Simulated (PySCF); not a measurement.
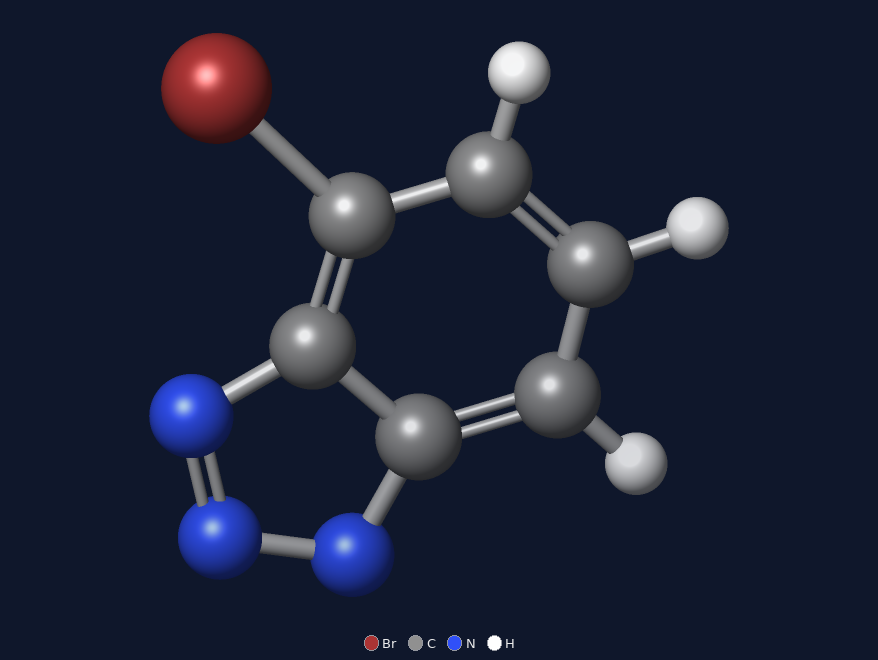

The species has charge −1 and is a spin singlet. The computed structure is the end point of a GFN2-xTB optimisation. No frequency run is at hand to confirm it as a minimum.

Give the structural formula.

SMILES: Brc1cccc2[n-]nnc12

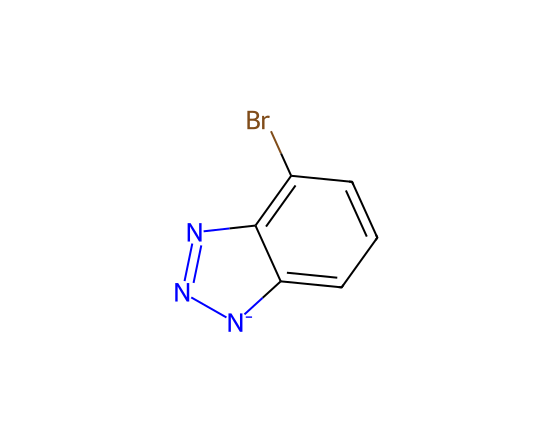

Time and hardware: the TDDFT CAM-B3LYP/def2-SVPD run behind this (13 atoms in its input) needed 2.6 min of wall time on one thread of Arm Neoverse N1, with a peak memory of 1.2 GiB. The host was shared with other jobs.
